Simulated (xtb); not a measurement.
# Run report: C2H9NSi2, geometry relaxation (part 3 of 3)

C2H9NSi2, multiplicity 3; GFN2-xTB (xtb 6.7.1 later snapshot). 

Geometry of the input (Å):
```
C  -1.2891  0.5120  1.1452
N  -0.1674  0.6097  0.4367
C  1.0030  0.9343  1.1343
Si -0.0737  0.5584  -1.4488
Si 0.2425  -1.4368  -2.2573
H  -1.5182  1.4640  1.6512
H  -1.2089  -0.2289  1.9007
H  -2.0995  0.2983  0.4800
H  0.9510  1.8840  1.6301
H  1.9228  0.9918  0.4633
H  1.2699  0.0714  1.9011
H  -0.8309  -2.6369  -1.8185
H  1.4027  -2.1413  -1.9847
H  0.0920  -1.0512  -3.6859
```

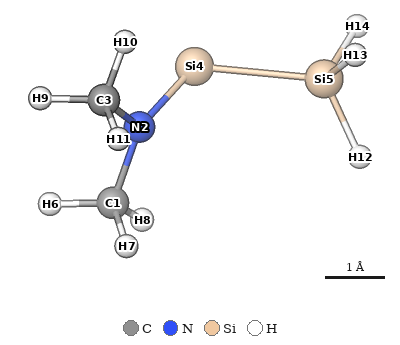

**Figure 1.** The geometry at step 4 of the log (ball-and-stick view, seen at a tilt; atoms are numbered from 1 in the order of the input).

## What the program printed, continued
```
          ...................................................
          :                      SETUP                      :
          :.................................................:
          :  # basis functions                  41          :
          :  # atomic orbitals                  39          :
          :  # shells                           21          :
          :  # electrons                        30          :
          :  max. iterations                   250          :
          :  Hamiltonian                  GFN2-xTB          :
          :  restarted?                      false          :
          :  GBSA solvation                  false          :
          :  PC potential                    false          :
          :  electronic temp.          300.0000000     K    :
          :  accuracy                    1.0000000          :
          :  -> integral cutoff          0.2500000E+02      :
          :  -> integral neglect         0.1000000E-07      :
          :  -> SCF convergence          0.1000000E-05 Eh   :
          :  -> wf. convergence          0.1000000E-03 e    :
          :  Broyden damping             0.4000000          :
          :  net charge                          0          :
          :  unpaired electrons                  2          :
          ...................................................

 iter      E             dE          RMSdq      gap      omega  full diag
   1    -15.3336492 -0.153336E+02  0.871E-05    2.14       0.0  T
   2    -15.3336492 -0.107825E-11  0.545E-05    2.14     490.0  T
   3    -15.3336492 -0.384404E-11  0.534E-05    2.14     500.8  T

   *** convergence criteria satisfied after 3 iterations ***

         #    Occupation            Energy/Eh            Energy/eV
      -------------------------------------------------------------
         1        2.0000           -0.7161311             -19.4869
       ...           ...                  ...                  ...
        10        2.0000           -0.4564844             -12.4216
        11        2.0000           -0.4133853             -11.2488
        12        2.0000           -0.4081348             -11.1059
        13        2.0000           -0.3926016             -10.6832
        14        2.0000           -0.3604063              -9.8072
        15        1.0000           -0.2871150              -7.8128
        16        1.0000           -0.2496394              -6.7930 (HOMO)
        17                         -0.1711706              -4.6578 (LUMO)
        18                         -0.1521995              -4.1416
        19                         -0.1506511              -4.0994
        20                         -0.1243070              -3.3826
        21                         -0.0764834              -2.0812
       ...                                ...                  ...
        39                          0.8818160              23.9954
      -------------------------------------------------------------
                  HL-Gap            0.0784688 Eh            2.1352 eV
             Fermi-level           -0.2670828 Eh           -7.2677 eV

 transition dipole moment (au) for excitation:          15          16
     X       Y       Z
  -0.0825  -0.0172   0.0008  total (au/Debye):    0.084   0.214
 dE (eV)             :    1.020
 oscillator strength :  0.25112E-03

 SCC (total)                   0 d,  0 h,  0 min,  0.004 sec
 SCC setup                      ...        0 min,  0.000 sec (  0.837%)
 Dispersion                     ...        0 min,  0.000 sec (  0.572%)
 classical contributions        ...        0 min,  0.000 sec (  0.175%)
 integral evaluation            ...        0 min,  0.001 sec ( 17.792%)
 iterations                     ...        0 min,  0.001 sec ( 18.739%)
 molecular gradient             ...        0 min,  0.002 sec ( 36.380%)
 printout                       ...        0 min,  0.001 sec ( 25.287%)

         :::::::::::::::::::::::::::::::::::::::::::::::::::::
         ::                     SUMMARY                     ::
         :::::::::::::::::::::::::::::::::::::::::::::::::::::
         :: total energy             -15.159716739053 Eh    ::
         :: gradient norm              0.000601179313 Eh/a0 ::
         :: HOMO-LUMO gap              2.135244765023 eV    ::
         ::.................................................::
         :: SCC energy               -15.333626958453 Eh    ::
         :: -> isotropic ES            0.016427644923 Eh    ::
         :: -> anisotropic ES         -0.002003127938 Eh    ::
         :: -> anisotropic XC          0.006543165910 Eh    ::
         :: -> dispersion             -0.009838929660 Eh    ::
         :: repulsion energy           0.173910219400 Eh    ::
         :: add. restraining           0.000000000000 Eh    ::
         :: total charge               0.000000000000 e     ::
         :::::::::::::::::::::::::::::::::::::::::::::::::::::

           -------------------------------------------------
          |                Property Printout                |
           -------------------------------------------------

    * Orbital Energies and Occupations

         #    Occupation            Energy/Eh            Energy/eV
      -------------------------------------------------------------
         1        2.0000           -0.7161311             -19.4869
       ...           ...                  ...                  ...
         4        2.0000           -0.5966109             -16.2346
         5        2.0000           -0.5460968             -14.8600
         6        2.0000           -0.5123301             -13.9412
         7        2.0000           -0.5081854             -13.8284
         8        2.0000           -0.4826864             -13.1346
         9        2.0000           -0.4713571             -12.8263
        10        2.0000           -0.4564844             -12.4216
        11        2.0000           -0.4133853             -11.2488
        12        2.0000           -0.4081348             -11.1059
        13        2.0000           -0.3926016             -10.6832
        14        2.0000           -0.3604063              -9.8072
        15        1.0000           -0.2871150              -7.8128
        16        1.0000           -0.2496394              -6.7930 (HOMO)
        17                         -0.1711706              -4.6578 (LUMO)
        18                         -0.1521995              -4.1416
        19                         -0.1506511              -4.0994
        20                         -0.1243070              -3.3826
        21                         -0.0764834              -2.0812
        22                         -0.0744403              -2.0256
        23                         -0.0359933              -0.9794
        24                         -0.0218745              -0.5952
        25                          0.0304533               0.8287
        26                          0.0410053               1.1158
        27                          0.1054717               2.8700
       ...                                ...                  ...
        39                          0.8818160              23.9954
      -------------------------------------------------------------
                  HL-Gap            0.0784688 Eh            2.1352 eV
             Fermi-level           -0.2670828 Eh           -7.2677 eV

     #   Z          covCN         q      C6AA      α(0)
     1   6          3.730    -0.020    21.029     6.546
     2   7          2.636    -0.269    26.973     7.713
     3   6          3.729    -0.020    21.031     6.547
     4  14          1.837     0.253   191.171    29.383
     5  14          3.701     0.342   101.151    19.261
     6   1          0.924     0.020     2.737     2.587
     7   1          0.924     0.023     2.696     2.568
     8   1          0.925     0.026     2.638     2.540
     9   1          0.924     0.020     2.733     2.585
    10   1          0.925     0.027     2.635     2.539
    11   1          0.924     0.022     2.700     2.569
    12   1          0.915    -0.126     6.588     4.015
    13   1          0.915    -0.126     6.558     4.005
    14   1          0.918    -0.171     8.865     4.657

 Mol. C6AA /au·bohr⁶  :       3084.812340
 Mol. C8AA /au·bohr⁸  :     111583.618718
 Mol. α(0) /au        :         97.514916

Wiberg/Mayer (AO) data.
largest (>0.10) Wiberg bond orders for each atom

 ---------------------------------------------------------------------------
     #   Z sym  total        # sym  WBO       # sym  WBO       # sym  WBO
 ---------------------------------------------------------------------------
     1   6      3.989 --     2      1.039     8      0.991     6      0.975
                             7      0.974
     2   7      3.310 --     4      1.109     3      1.039     1      1.039
     3   6      3.989 --     2      1.039    10      0.991     9      0.975
                            11      0.974
     4  14      2.371 --     5      1.152     2      1.109
     5  14      3.907 --     4      1.152    14      0.886    13      0.884
                            12      0.884
     6   1      0.999 --     1      0.975
     7   1      0.999 --     1      0.974
     8   1      0.999 --     1      0.991
     9   1      0.999 --     3      0.975
    10   1      0.999 --     3      0.991
    11   1      0.999 --     3      0.974
    12   1      0.983 --     5      0.884
    13   1      0.983 --     5      0.884
    14   1      0.970 --     5      0.886
 ---------------------------------------------------------------------------

Topologies differ in total number of bonds
Writing topology from bond orders to xtbtopo.mol

molecular dipole:
                 x           y           z       tot (Debye)
 q only:       -0.091       0.657       0.083
   full:       -0.005       0.098       0.548       1.415
molecular quadrupole (traceless):
                xx          xy          yy          xz          yz          zz
 q only:        2.804       0.514      -1.052       0.682      -5.123      -1.753
  q+dip:        2.308       0.163       0.916       0.063      -1.315      -3.223
   full:        2.837       0.701      -1.690       0.027      -0.916      -1.147

           -------------------------------------------------
          |                Geometry Summary                 |
           -------------------------------------------------

      molecular mass/u    :      103.2706392
   center of mass at/Å    :       -0.0265326      -0.0011991      -0.6648973
  moments of inertia/u·Å² :        0.8962018E+02   0.3286377E+03   0.3429243E+03
rotational constants/cm⁻¹ :        0.1881008E+00   0.5129549E-01   0.4915846E-01

 * 13 selected distances

     #   Z          #   Z                                           value/Å
     1   6          2   7                                         1.4355679
     2   7          3   6                                         1.4354983
     2   7          4  14                                         1.7367999
     4  14          5  14                                         2.2724590 (max)
     1   6          6   1                                         1.0973517
     1   6          7   1                                         1.0958124
     1   6          8   1                                         1.0876076
     3   6          9   1                                         1.0970149
     3   6         10   1                                         1.0873542 (min)
     3   6         11   1                                         1.0960421
     5  14         12   1                                         1.4755638
     5  14         13   1                                         1.4748146
     5  14         14   1                                         1.4655964

 * 5 distinct bonds (by element types)

   Z      Z             #   av. dist./Å        max./Å        min./Å
   1 H    6 C           6     1.0935305     1.0973517     1.0873542
   6 C    7 N           2     1.4355331     1.4355679     1.4354983
   1 H   14 Si          3     1.4719916     1.4755638     1.4655964
   7 N   14 Si          1     1.7367999     1.7367999     1.7367999
  14 Si  14 Si          1     2.2724590     2.2724590     2.2724590

optimized geometry written to: xtbopt.coord

           -------------------------------------------------
          | TOTAL ENERGY              -15.159716739053 Eh   |
          | GRADIENT NORM               0.000601179313 Eh/α |
          | HOMO-LUMO GAP               2.135244765023 eV   |
           -------------------------------------------------

------------------------------------------------------------------------
------------------------------------------------------------------------
 total:
 *  cpu-time:     0 d,  0 h,  0 min,  0.062 sec
 * ratio c/w:     1.000 speedup
 SCF:
 *  cpu-time:     0 d,  0 h,  0 min,  0.008 sec
 * ratio c/w:     1.000 speedup
 ANC optimizer:
 *  cpu-time:     0 d,  0 h,  0 min,  0.047 sec
 * ratio c/w:     1.000 speedup
```

## Standard error
```
normal termination of xtb
```

## Trajectory as extended XYZ (Å, eV, eV/Å), 9 frames, from step=0 to step=8
```
14
Properties=species:S:1:pos:R:3 step=0 energy=-411.49221
C    -1.2891    0.5120    1.1452
N    -0.1674    0.6097    0.4367
C     1.0030    0.9343    1.1343
Si   -0.0737    0.5584   -1.4488
Si    0.2425   -1.4368   -2.2573
H    -1.5182    1.4640    1.6512
H    -1.2089   -0.2289    1.9007
H    -2.0995    0.2983    0.4800
H     0.9510    1.8840    1.6301
H     1.9228    0.9918    0.4633
H     1.2699    0.0714    1.9011
H    -0.8309   -2.6369   -1.8185
H     1.4027   -2.1413   -1.9847
H     0.0920   -1.0512   -3.6859
14
Properties=species:S:1:pos:R:3 step=1 energy=-412.24329
C    -1.3010    0.5235    1.1513
N    -0.1306    0.6071    0.4055
C     1.0398    0.9248    1.1291
Si   -0.0842    0.5827   -1.4367
Si    0.2044   -1.4579   -2.2430
H    -1.5392    1.4738    1.6692
H    -1.2275   -0.2437    1.9213
H    -2.1290    0.2924    0.4899
H     0.9604    1.8734    1.6588
H     1.9172    0.9855    0.4604
H     1.2631    0.1156    1.8911
H    -0.8097   -2.5793   -1.8703
H     1.4422   -2.1616   -2.0023
H     0.0904   -1.1075   -3.6768
14
Properties=species:S:1:pos:R:3 step=2 energy=-412.45744
C    -1.3104    0.5314    1.1504
N    -0.1088    0.5982    0.3755
C     1.0610    0.9136    1.1365
Si   -0.0938    0.5958   -1.4048
Si    0.1681   -1.4842   -2.2293
H    -1.5337    1.4797    1.6663
H    -1.2332   -0.2496    1.9249
H    -2.1486    0.2875    0.4964
H     0.9566    1.8670    1.6791
H     1.9088    0.9826    0.4729
H     1.2615    0.1433    1.8758
H    -0.7751   -2.5030   -1.9100
H     1.4673   -2.1637   -2.0211
H     0.0764   -1.1698   -3.6651
14
Properties=species:S:1:pos:R:3 step=3 energy=-412.50006
C    -1.3104    0.5310    1.1521
N    -0.1058    0.5992    0.3713
C     1.0637    0.9165    1.1414
Si   -0.0958    0.6053   -1.3888
Si    0.1918   -1.4732   -2.2341
H    -1.5276    1.4790    1.6641
H    -1.2272   -0.2495    1.9246
H    -2.1507    0.2852    0.5027
H     0.9516    1.8707    1.6802
H     1.9148    0.9906    0.4763
H     1.2551    0.1437    1.8857
H    -0.8266   -2.5170   -1.9302
H     1.4946   -2.1506   -2.0236
H     0.0690   -1.2021   -3.6742
14
Properties=species:S:1:pos:R:3 step=4 energy=-412.51230
C    -1.3100    0.5291    1.1518
N    -0.1054    0.5982    0.3657
C     1.0629    0.9160    1.1421
Si   -0.1041    0.6107   -1.3788
Si    0.1809   -1.4631   -2.2564
H    -1.5203    1.4784    1.6599
H    -1.2207   -0.2497    1.9222
H    -2.1519    0.2838    0.5064
H     0.9460    1.8707    1.6754
H     1.9219    0.9895    0.4809
H     1.2463    0.1384    1.8918
H    -0.8012   -2.5174   -1.8978
H     1.4669   -2.1571   -2.0186
H     0.0848   -1.1986   -3.6970
14
Properties=species:S:1:pos:R:3 step=5 energy=-412.51604
C    -1.3088    0.5277    1.1528
N    -0.1069    0.5992    0.3644
C     1.0599    0.9177    1.1422
Si   -0.1111    0.6046   -1.3726
Si    0.1865   -1.4681   -2.2553
H    -1.5164    1.4789    1.6569
H    -1.2138   -0.2478    1.9224
H    -2.1507    0.2810    0.5097
H     0.9426    1.8735    1.6691
H     1.9253    0.9846    0.4865
H     1.2422    0.1388    1.8934
H    -0.8082   -2.5008   -1.9119
H     1.4760   -2.1527   -2.0169
H     0.0797   -1.2077   -3.6933
14
Properties=species:S:1:pos:R:3 step=6 energy=-412.51658
C    -1.3072    0.5272    1.1537
N    -0.1078    0.6006    0.3653
C     1.0581    0.9185    1.1418
Si   -0.1147    0.6019   -1.3723
Si    0.1855   -1.4697   -2.2558
H    -1.5155    1.4791    1.6570
H    -1.2101   -0.2468    1.9233
H    -2.1490    0.2798    0.5113
H     0.9426    1.8744    1.6668
H     1.9250    0.9815    0.4878
H     1.2403    0.1413    1.8936
H    -0.8104   -2.5023   -1.9154
H     1.4736   -2.1517   -2.0159
H     0.0858   -1.2052   -3.6935
14
Properties=species:S:1:pos:R:3 step=7 energy=-412.51680
C    -1.3046    0.5273    1.1553
N    -0.1081    0.6028    0.3661
C     1.0572    0.9196    1.1416
Si   -0.1197    0.5988   -1.3710
Si    0.1844   -1.4714   -2.2570
H    -1.5145    1.4797    1.6582
H    -1.2048   -0.2449    1.9257
H    -2.1473    0.2782    0.5146
H     0.9440    1.8773    1.6632
H     1.9248    0.9778    0.4886
H     1.2347    0.1457    1.8972
H    -0.8120   -2.5081   -1.9270
H     1.4698   -2.1513   -2.0131
H     0.0924   -1.2025   -3.6948
14
Properties=species:S:1:pos:R:3 step=8 energy=-412.51691
C    -1.3046    0.5277    1.1561
N    -0.1081    0.6026    0.3664
C     1.0575    0.9200    1.1416
Si   -0.1213    0.5969   -1.3704
Si    0.1837   -1.4727   -2.2581
H    -1.5150    1.4801    1.6590
H    -1.2046   -0.2443    1.9274
H    -2.1479    0.2776    0.5164
H     0.9455    1.8799    1.6609
H     1.9253    0.9756    0.4887
H     1.2342    0.1478    1.8991
H    -0.8128   -2.5109   -1.9324
H     1.4696   -2.1514   -2.0116
H     0.0947   -1.2001   -3.6954
```

## Key numbers

- outcome: converged
- electrons treated: 30
- total energy: −15.159717 hartree
- dispersion energy: −0.009839 hartree
- basis functions: 41
- dipole moment: 1.42 D
- hardware: 1 thread of Arm Neoverse V2, 24 GiB of memory available, shared host
- peak memory: 0.073 GiB

## Remarks

Settings noted for this run: method = gfn2-xtb; task = optimise; x = {"model_hessian": "lindh"}; opt_level = normal; partner = base. Also noted for this run: no spin polarisation: high-spin states lie too high.
